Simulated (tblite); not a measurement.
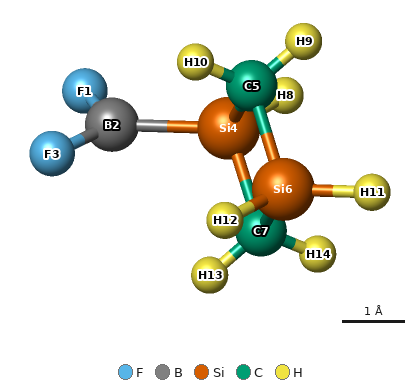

Figure 1. The input geometry (ball-and-stick view, seen at a tilt; atoms are numbered from 1 in the order of the input).

# C₂H₇BF₂Si₂: geometry relaxation

System: C₂H₇BF₂Si₂.
Method: GFN2-xTB geometry optimisation, gas phase (tblite 0.8.0).

It belongs to a series of runs on one base structure; here: H on Si replaced by BF2.

The program's output
```
step      E/eV     max force
  0    -599.17417    3.551
  1    -599.63746    2.278
  2    -599.80285    2.160
  3    -599.87641    0.977
  4    -599.96445    0.816
  5    -599.98649    0.657
  6    -600.01334    0.271
  7    -600.02112    0.331
  8    -600.03013    0.325
  9    -600.03317    0.187
 10    -600.03495    0.111
 11    -600.03621    0.103
 12    -600.03757    0.126
 13    -600.03852    0.086
 14    -600.03910    0.055
 15    -600.03960    0.067
 16    -600.04022    0.091
 17    -600.04081    0.087
 18    -600.04126    0.067
 19    -600.04160    0.055
 20    -600.04188    0.045
 21    -600.04209    0.041
 22    -600.04224    0.030
 23    -600.04237    0.034
 24    -600.04257    0.054
 25    -600.04286    0.067
 26    -600.04325    0.057
 27    -600.04365    0.053
 28    -600.04403    0.048
 29    -600.04439    0.058
 30    -600.04466    0.049
 31    -600.04481    0.027
 32    -600.04489    0.018
 33    -600.04497    0.033
 34    -600.04504    0.033
 35    -600.04509    0.019
 36    -600.04511    0.009
```

Trajectory as extended XYZ (Å, eV, eV/Å), 16 of the 37 frames kept, from step=0 to step=36
```
14
Properties=species:S:1:pos:R:3:forces:R:3 step=0 energy=-599.17417
F     3.6105    0.3661   -0.2559   -3.1690   1.6020  -0.0480
B     2.2072    0.7639   -0.2359    2.2010   1.6840  -0.2690
F     1.8567    2.1441   -0.3814    1.4230  -3.0240   0.2740
Si    0.8316   -0.5742    0.0173    1.3310  -0.6090   0.2310
C    -0.4140   -0.0776    1.3283   -0.0950   0.2180   1.6220
Si   -1.8076    0.1080    0.0844   -1.0450   0.2900   0.1500
C    -0.5564   -0.3995   -1.2111   -0.5000  -0.5540  -1.7630
H     1.3034   -1.9633    0.1827   -0.0310   0.0740  -0.0270
H    -0.6042   -0.8940    2.0486    0.2270   0.8600   0.0390
H    -0.1567    0.8888    1.8051   -0.2060  -0.8630   0.2680
H    -2.8564   -0.9035    0.2758   -0.0320   0.2260  -0.0350
H    -2.2260    1.5057   -0.0683   -0.1660  -0.1490   0.0230
H    -0.3712    0.4077   -1.9322   -0.1790  -0.7150  -0.2300
H    -0.8175   -1.3728   -1.6797    0.2400   0.9600  -0.2350
14
Properties=species:S:1:pos:R:3:forces:R:3 step=2 energy=-599.80285
F     3.5095    0.4304   -0.2592    1.1660   0.6110  -0.1490
B     2.2646    0.7978   -0.2409   -1.6260  -1.3910   0.2980
F     1.9134    2.0496   -0.3736    0.6290   0.6860  -0.1300
Si    0.8666   -0.5807    0.0222   -0.0490   0.3130  -0.0350
C    -0.4173   -0.0734    1.3597    0.0230  -0.0780  -0.4070
Si   -1.8284    0.1135    0.0884    0.2380  -0.0740   0.0030
C    -0.5681   -0.4101   -1.2445    0.1170   0.1590   0.4230
H     1.3046   -1.9661    0.1824    0.0790  -0.1550   0.0100
H    -0.5976   -0.8687    2.0606    0.0330   0.1450   0.5400
H    -0.1621    0.8652    1.8232   -0.0090  -0.0330   0.5720
H    -2.8614   -0.8965    0.2751   -0.2200   0.0810   0.0070
H    -2.2346    1.5032   -0.0676   -0.2340   0.0410   0.0080
H    -0.3772    0.3850   -1.9491   -0.0910  -0.2370  -0.5230
H    -0.8127   -1.3499   -1.6988   -0.0570  -0.0700  -0.6170
14
Properties=species:S:1:pos:R:3:forces:R:3 step=5 energy=-599.98649
F     3.5217    0.4987   -0.2695    0.1190   0.0250  -0.0160
B     2.2250    0.7512   -0.2293    0.5470   0.3590  -0.0580
F     1.9768    2.0400   -0.3771   -0.0220   0.0610  -0.0130
Si    0.8627   -0.5829    0.0248   -0.3390  -0.3640   0.0420
C    -0.4152   -0.0756    1.3579   -0.0040   0.0080   0.2740
Si   -1.8251    0.1123    0.0897   -0.0100   0.0090  -0.0220
C    -0.5651   -0.4097   -1.2423   -0.0230  -0.0950  -0.2560
H     1.3098   -1.9743    0.1826    0.0200  -0.0360   0.0000
H    -0.5918   -0.8457    2.0999    0.0140   0.0920   0.1630
H    -0.1661    0.8500    1.8686   -0.0150  -0.0760   0.1880
H    -2.8786   -0.8858    0.2750   -0.1010   0.1310  -0.0050
H    -2.2554    1.5027   -0.0663   -0.1500  -0.0770   0.0220
H    -0.3867    0.3575   -1.9907   -0.0390  -0.1360  -0.1600
H    -0.8126   -1.3390   -1.7456    0.0050   0.0980  -0.1570
14
Properties=species:S:1:pos:R:3:forces:R:3 step=7 energy=-600.02112
F     3.5390    0.5218   -0.2741    0.1850  -0.1270   0.0050
B     2.2416    0.7551   -0.2284    0.0890   0.0380  -0.0090
F     1.9955    2.0436   -0.3793   -0.1360   0.0940  -0.0050
Si    0.8438   -0.6013    0.0274    0.2510   0.2130  -0.0330
C    -0.4161   -0.0761    1.3730   -0.0770  -0.0110   0.0840
Si   -1.8232    0.1120    0.0888    0.0130  -0.0120   0.0010
C    -0.5666   -0.4144   -1.2560   -0.0910  -0.0200  -0.0780
H     1.3132   -1.9815    0.1828    0.0030  -0.1010   0.0080
H    -0.5898   -0.8334    2.1259   -0.0580  -0.0550   0.1260
H    -0.1678    0.8411    1.8971    0.0290   0.0230   0.0590
H    -2.8916   -0.8728    0.2746   -0.0580   0.1190  -0.0100
H    -2.2731    1.4971   -0.0644   -0.1070  -0.0760   0.0170
H    -0.3919    0.3401   -2.0162    0.0260   0.0090  -0.0690
H    -0.8135   -1.3316   -1.7734   -0.0700  -0.0950  -0.0970
14
Properties=species:S:1:pos:R:3:forces:R:3 step=10 energy=-600.03495
F     3.5602    0.5220   -0.2756   -0.0040   0.0180  -0.0010
B     2.2609    0.7630   -0.2296    0.0110  -0.0240  -0.0020
F     1.9932    2.0500   -0.3804    0.0320  -0.0370   0.0040
Si    0.8537   -0.5928    0.0262    0.0120   0.0270  -0.0010
C    -0.4196   -0.0787    1.3853    0.0690  -0.0310  -0.0320
Si   -1.8200    0.1100    0.0886    0.0370  -0.0200   0.0040
C    -0.5712   -0.4194   -1.2671    0.0750  -0.0220   0.0290
H     1.3134   -1.9890    0.1830   -0.0360   0.1040  -0.0160
H    -0.5949   -0.8328    2.1471   -0.0250  -0.0030  -0.0370
H    -0.1667    0.8385    1.9140   -0.0160  -0.0250  -0.0260
H    -2.9042   -0.8550    0.2735   -0.0580   0.0610  -0.0030
H    -2.2924    1.4872   -0.0618   -0.0690  -0.0370   0.0090
H    -0.3924    0.3330   -2.0327   -0.0090  -0.0130   0.0280
H    -0.8207   -1.3365   -1.7928   -0.0180   0.0000   0.0440
14
Properties=species:S:1:pos:R:3:forces:R:3 step=12 energy=-600.03757
F     3.5637    0.5214   -0.2756    0.0090   0.0270  -0.0040
B     2.2649    0.7622   -0.2301    0.0480   0.0220  -0.0050
F     1.9936    2.0480   -0.3800    0.0490  -0.0040  -0.0020
Si    0.8608   -0.5854    0.0253   -0.0950  -0.0830   0.0060
C    -0.4151   -0.0818    1.3845    0.0160   0.0010  -0.0030
Si   -1.8165    0.1079    0.0890    0.0100  -0.0050  -0.0070
C    -0.5666   -0.4220   -1.2664    0.0220  -0.0020   0.0050
H     1.3103   -1.9819    0.1817   -0.0030   0.0560  -0.0100
H    -0.5986   -0.8343    2.1472    0.0150   0.0030  -0.0620
H    -0.1676    0.8366    1.9135   -0.0120  -0.0240  -0.0150
H    -2.9111   -0.8461    0.2730   -0.0370   0.0440  -0.0020
H    -2.3017    1.4817   -0.0605   -0.0410  -0.0390   0.0090
H    -0.3926    0.3319   -2.0323   -0.0100  -0.0270   0.0260
H    -0.8241   -1.3387   -1.7915    0.0280   0.0300   0.0660
14
Properties=species:S:1:pos:R:3:forces:R:3 step=14 energy=-600.03910
F     3.5679    0.5234   -0.2761    0.0220   0.0090  -0.0030
B     2.2693    0.7619   -0.2304    0.0140   0.0080  -0.0010
F     1.9975    2.0472   -0.3801    0.0410   0.0190  -0.0050
Si    0.8607   -0.5843    0.0250   -0.0130  -0.0090  -0.0030
C    -0.4118   -0.0838    1.3838   -0.0460   0.0200  -0.0050
Si   -1.8139    0.1062    0.0889   -0.0330   0.0050  -0.0030
C    -0.5630   -0.4236   -1.2655   -0.0440   0.0220   0.0080
H     1.3084   -1.9754    0.1804    0.0290  -0.0430   0.0010
H    -0.6001   -0.8352    2.1448    0.0250  -0.0260  -0.0380
H    -0.1687    0.8341    1.9135    0.0040   0.0050   0.0000
H    -2.9182   -0.8373    0.2724   -0.0170   0.0250  -0.0020
H    -2.3107    1.4758   -0.0591   -0.0190  -0.0220   0.0050
H    -0.3933    0.3292   -2.0317    0.0030  -0.0030   0.0010
H    -0.8248   -1.3389   -1.7882    0.0330  -0.0110   0.0430
14
Properties=species:S:1:pos:R:3:forces:R:3 step=17 energy=-600.04081
F     3.5757    0.5266   -0.2769    0.0040  -0.0210   0.0030
B     2.2762    0.7629   -0.2310   -0.0130  -0.0080   0.0020
F     2.0082    2.0492   -0.3809    0.0160   0.0100  -0.0020
Si    0.8598   -0.5838    0.0245    0.0710   0.0500   0.0020
C    -0.4147   -0.0830    1.3818    0.0020  -0.0030  -0.0160
Si   -1.8168    0.1053    0.0886   -0.0390   0.0100   0.0100
C    -0.5651   -0.4221   -1.2630   -0.0010   0.0030   0.0120
H     1.3111   -1.9750    0.1792    0.0190  -0.0260   0.0000
H    -0.5979   -0.8405    2.1369    0.0060  -0.0250   0.0000
H    -0.1695    0.8323    1.9140   -0.0080   0.0090   0.0140
H    -2.9292   -0.8249    0.2718   -0.0330  -0.0330   0.0050
H    -2.3239    1.4675   -0.0570   -0.0180   0.0560  -0.0070
H    -0.3938    0.3264   -2.0317   -0.0080   0.0140  -0.0220
H    -0.8207   -1.3415   -1.7785    0.0030  -0.0380   0.0000
14
Properties=species:S:1:pos:R:3:forces:R:3 step=19 energy=-600.04160
F     3.5790    0.5261   -0.2770   -0.0020  -0.0240   0.0030
B     2.2797    0.7638   -0.2313    0.0140   0.0130   0.0000
F     2.0144    2.0507   -0.3814    0.0110   0.0050  -0.0020
Si    0.8637   -0.5806    0.0243    0.0010  -0.0070   0.0040
C    -0.4162   -0.0826    1.3796    0.0290  -0.0110  -0.0010
Si   -1.8211    0.1057    0.0891   -0.0120   0.0100   0.0020
C    -0.5664   -0.4210   -1.2609    0.0290  -0.0130  -0.0020
H     1.3138   -1.9762    0.1786    0.0050   0.0330  -0.0050
H    -0.5962   -0.8451    2.1314    0.0050   0.0050  -0.0030
H    -0.1705    0.8320    1.9143   -0.0230  -0.0140   0.0150
H    -2.9368   -0.8211    0.2718   -0.0250  -0.0380   0.0060
H    -2.3314    1.4671   -0.0565   -0.0090   0.0540  -0.0070
H    -0.3946    0.3260   -2.0322   -0.0250  -0.0150  -0.0090
H    -0.8181   -1.3452   -1.7721    0.0030   0.0020   0.0000
14
Properties=species:S:1:pos:R:3:forces:R:3 step=22 energy=-600.04224
F     3.5817    0.5233   -0.2768    0.0020  -0.0160   0.0020
B     2.2832    0.7653   -0.2314    0.0070   0.0040   0.0010
F     2.0207    2.0527   -0.3821    0.0150   0.0040  -0.0010
Si    0.8665   -0.5785    0.0243   -0.0190   0.0100  -0.0070
C    -0.4153   -0.0832    1.3779   -0.0180   0.0010   0.0020
Si   -1.8256    0.1070    0.0895    0.0060   0.0010  -0.0060
C    -0.5654   -0.4213   -1.2593   -0.0160  -0.0010   0.0030
H     1.3168   -1.9738    0.1775    0.0090   0.0280  -0.0040
H    -0.5942   -0.8480    2.1277    0.0010   0.0010  -0.0010
H    -0.1739    0.8301    1.9167   -0.0130  -0.0120   0.0100
H    -2.9441   -0.8222    0.2723    0.0250   0.0070  -0.0020
H    -2.3373    1.4720   -0.0567    0.0170  -0.0150   0.0010
H    -0.3982    0.3237   -2.0339   -0.0170  -0.0190   0.0000
H    -0.8157   -1.3476   -1.7679    0.0010   0.0060   0.0030
14
Properties=species:S:1:pos:R:3:forces:R:3 step=24 energy=-600.04257
F     3.5837    0.5206   -0.2765   -0.0010  -0.0100   0.0020
B     2.2858    0.7665   -0.2314   -0.0150  -0.0130   0.0010
F     2.0260    2.0543   -0.3826    0.0200   0.0030  -0.0010
Si    0.8656   -0.5766    0.0237    0.0150   0.0520  -0.0030
C    -0.4163   -0.0836    1.3773   -0.0270   0.0040   0.0010
Si   -1.8272    0.1077    0.0891    0.0040  -0.0060   0.0040
C    -0.5661   -0.4218   -1.2583   -0.0300   0.0060   0.0000
H     1.3193   -1.9694    0.1766    0.0120   0.0030  -0.0010
H    -0.5932   -0.8492    2.1261   -0.0100  -0.0190   0.0040
H    -0.1772    0.8277    1.9195   -0.0040   0.0090   0.0080
H    -2.9458   -0.8220    0.2724    0.0300   0.0140  -0.0040
H    -2.3390    1.4734   -0.0567    0.0220  -0.0260   0.0010
H    -0.4019    0.3203   -2.0354   -0.0040   0.0090  -0.0120
H    -0.8144   -1.3482   -1.7659   -0.0120  -0.0240  -0.0010
14
Properties=species:S:1:pos:R:3:forces:R:3 step=26 energy=-600.04325
F     3.5874    0.5124   -0.2757   -0.0130   0.0020   0.0030
B     2.2914    0.7688   -0.2314   -0.0270  -0.0150  -0.0030
F     2.0396    2.0580   -0.3838    0.0310   0.0040   0.0000
Si    0.8648   -0.5679    0.0221    0.0230   0.0480   0.0100
C    -0.4205   -0.0843    1.3762   -0.0010   0.0050   0.0180
Si   -1.8306    0.1088    0.0886    0.0090  -0.0150   0.0170
C    -0.5700   -0.4224   -1.2564   -0.0100   0.0040  -0.0240
H     1.3260   -1.9581    0.1741    0.0080  -0.0110   0.0010
H    -0.5918   -0.8542    2.1215   -0.0250  -0.0350  -0.0010
H    -0.1853    0.8229    1.9260    0.0040   0.0340   0.0050
H    -2.9473   -0.8206    0.2722    0.0030  -0.0020  -0.0010
H    -2.3410    1.4742   -0.0566    0.0190  -0.0130  -0.0010
H    -0.4111    0.3136   -2.0390    0.0060   0.0440  -0.0270
H    -0.8125   -1.3518   -1.7601   -0.0280  -0.0500   0.0040
14
Properties=species:S:1:pos:R:3:forces:R:3 step=29 energy=-600.04439
F     3.5906    0.4976   -0.2735   -0.0150   0.0020   0.0020
B     2.2982    0.7725   -0.2322    0.0070   0.0280  -0.0070
F     2.0659    2.0649   -0.3858    0.0260   0.0180  -0.0020
Si    0.8642   -0.5496    0.0206   -0.0330  -0.0480   0.0020
C    -0.4264   -0.0846    1.3774    0.0330   0.0030   0.0250
Si   -1.8343    0.1086    0.0896    0.0160  -0.0160  -0.0010
C    -0.5767   -0.4233   -1.2570    0.0310  -0.0040  -0.0270
H     1.3378   -1.9384    0.1701   -0.0110   0.0090   0.0020
H    -0.5930   -0.8664    2.1126   -0.0170  -0.0020  -0.0130
H    -0.1989    0.8192    1.9367    0.0010   0.0120   0.0080
H    -2.9487   -0.8202    0.2719   -0.0330  -0.0210   0.0060
H    -2.3401    1.4745   -0.0567    0.0090   0.0030  -0.0010
H    -0.4261    0.3076   -2.0474    0.0000   0.0060  -0.0100
H    -0.8129   -1.3628   -1.7484   -0.0140   0.0100   0.0180
14
Properties=species:S:1:pos:R:3:forces:R:3 step=31 energy=-600.04481
F     3.5905    0.4936   -0.2728   -0.0070  -0.0080   0.0020
B     2.2995    0.7747   -0.2328    0.0020   0.0220  -0.0030
F     2.0761    2.0684   -0.3866    0.0100   0.0200  -0.0030
Si    0.8623   -0.5462    0.0204    0.0000  -0.0170  -0.0100
C    -0.4265   -0.0843    1.3795    0.0040   0.0010  -0.0060
Si   -1.8341    0.1072    0.0901    0.0000  -0.0100  -0.0080
C    -0.5772   -0.4235   -1.2592    0.0080   0.0040   0.0080
H     1.3407   -1.9327    0.1692   -0.0120  -0.0050   0.0040
H    -0.5950   -0.8705    2.1097   -0.0060   0.0130  -0.0040
H    -0.2027    0.8195    1.9409    0.0030  -0.0110   0.0070
H    -2.9508   -0.8214    0.2721   -0.0100  -0.0030   0.0030
H    -2.3385    1.4743   -0.0569    0.0110  -0.0110   0.0010
H    -0.4305    0.3068   -2.0515    0.0010  -0.0200   0.0020
H    -0.8146   -1.3663   -1.7444   -0.0030   0.0260   0.0060
14
Properties=species:S:1:pos:R:3:forces:R:3 step=34 energy=-600.04504
F     3.5903    0.4902   -0.2722   -0.0040  -0.0020   0.0010
B     2.3007    0.7782   -0.2335   -0.0100   0.0000  -0.0010
F     2.0843    2.0731   -0.3874    0.0040   0.0080  -0.0010
Si    0.8622   -0.5446    0.0193    0.0200   0.0260   0.0040
C    -0.4266   -0.0842    1.3794   -0.0070  -0.0030  -0.0120
Si   -1.8348    0.1054    0.0898   -0.0050  -0.0010   0.0080
C    -0.5771   -0.4232   -1.2589   -0.0090   0.0020   0.0090
H     1.3415   -1.9299    0.1690   -0.0070  -0.0130   0.0030
H    -0.5964   -0.8718    2.1073   -0.0010   0.0010   0.0030
H    -0.2049    0.8177    1.9446    0.0050  -0.0070  -0.0030
H    -2.9537   -0.8219    0.2725    0.0060   0.0050  -0.0010
H    -2.3374    1.4730   -0.0567    0.0050  -0.0060   0.0000
H    -0.4332    0.3036   -2.0541    0.0070   0.0010  -0.0030
H    -0.8157   -1.3660   -1.7411   -0.0040  -0.0090  -0.0060
14
Properties=species:S:1:pos:R:3:forces:R:3 step=36 energy=-600.04511
F     3.5896    0.4886   -0.2718   -0.0010   0.0020   0.0000
B     2.3006    0.7797   -0.2339   -0.0020   0.0020   0.0000
F     2.0870    2.0751   -0.3877    0.0040   0.0030  -0.0010
Si    0.8631   -0.5428    0.0191   -0.0020   0.0040   0.0050
C    -0.4269   -0.0843    1.3788    0.0000  -0.0040   0.0000
Si   -1.8352    0.1047    0.0900    0.0000   0.0030   0.0040
C    -0.5774   -0.4231   -1.2584   -0.0020  -0.0040  -0.0020
H     1.3412   -1.9294    0.1691   -0.0070   0.0010   0.0010
H    -0.5970   -0.8722    2.1064    0.0030  -0.0030   0.0010
H    -0.2053    0.8168    1.9453    0.0030  -0.0030  -0.0050
H    -2.9541   -0.8220    0.2726    0.0010   0.0010   0.0000
H    -2.3362    1.4722   -0.0567   -0.0010   0.0040  -0.0010
H    -0.4337    0.3027   -2.0548    0.0040   0.0020   0.0010
H    -0.8164   -1.3663   -1.7401    0.0010  -0.0080  -0.0030
```

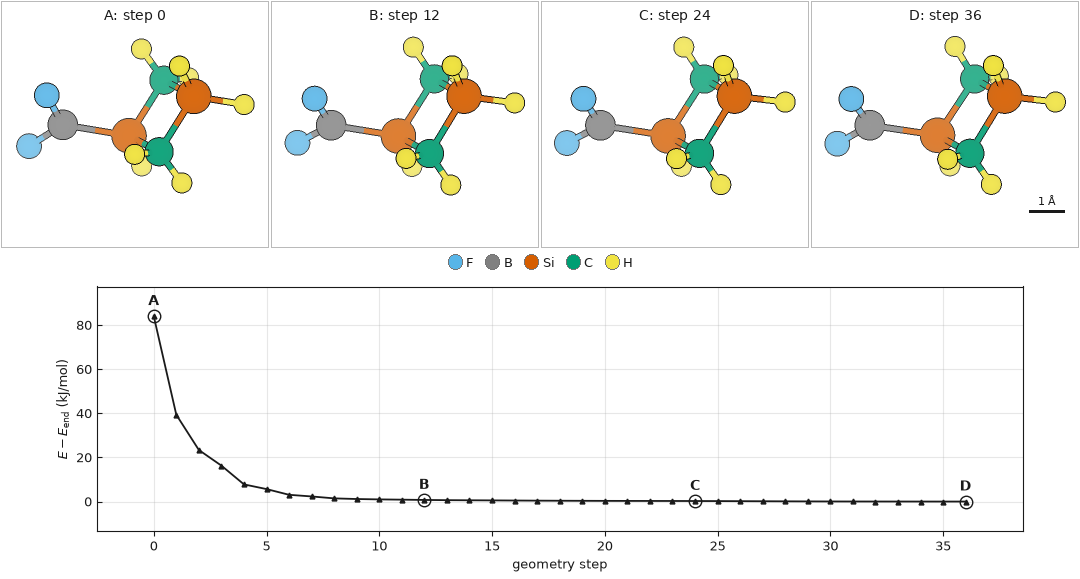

Figure 2. Frames of the relaxation (ball-and-stick view, seen at a tilt) above the curves, on which the letters mark them (steps are counted from 0).

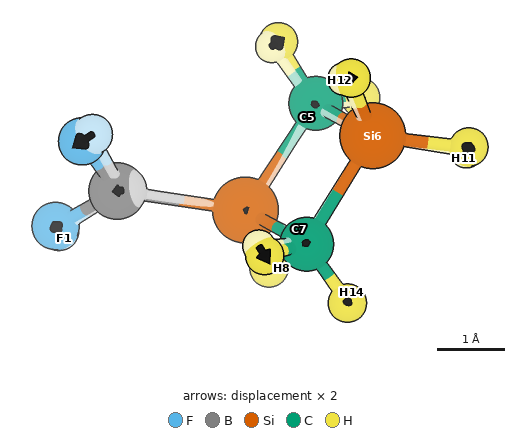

Figure 3. Start (faint) and end (solid) with the displacements as black arrows, magnified 2 times (ball-and-stick view, seen at a tilt). The two geometries are laid on each other by the best rigid fit. The atom that moves furthest after the best rigid fit is F3 (0.24 Å). Largest moves by element: F 0.24 Å, H 0.17 Å, B 0.09 Å, C 0.06 Å, Si 0.04 Å. Distances before and after: F1–B2 1.459 → 1.322 Å, B2–F3 1.431 → 1.322 Å, Si4–C7 1.862 → 1.929 Å, Si4–C5 1.875 → 1.930 Å. Among the angles that change: F1–B2–F3 119.8° → 111.7°, H11–Si6–H12 117.8° → 110.0°, H9–C5–H10 113.8° → 106.5°. The energy falls by 84.0 kJ/mol in 36 geometry steps. Largest force component: 3.2 eV/Å at the start, 0.008 eV/Å at the end. (Atoms are counted from 1 in the order of the input.)

The run was set up as follows.

The input
```
{"job": {"kind": "relax", "xc": "GFN2-xTB", "basis": "xTB"}, "charge": 0, "multiplicity": 1}
F      3.610500     0.366100    -0.255900
B      2.207200     0.763900    -0.235900
F      1.856700     2.144100    -0.381400
Si     0.831600    -0.574200     0.017300
C     -0.414000    -0.077600     1.328300
Si    -1.807600     0.108000     0.084400
C     -0.556400    -0.399500    -1.211100
H      1.303400    -1.963300     0.182700
H     -0.604200    -0.894000     2.048600
H     -0.156700     0.888800     1.805100
H     -2.856400    -0.903500     0.275800
H     -2.226000     1.505700    -0.068300
H     -0.371200     0.407700    -1.932200
H     -0.817500    -1.372800    -1.679700
```

The first line tells a small driver script what to run in tblite; the rest is the geometry in Å.

Launched with:
```bash
OMP_NUM_THREADS=1 python <driver script> task.json out
```

Results in brief

```tsv
quantity	value
outcome	converged
total energy	−600.0451 eV
hardware	1 CPU thread, shared host
peak memory	0.18 GiB
```

The GFN2-xTB geometry optimisation behind this (14 atoms in its input) took 0.21 s of wall time on one thread of Arm Neoverse V2. The machine was shared with other jobs, which can slow a run.
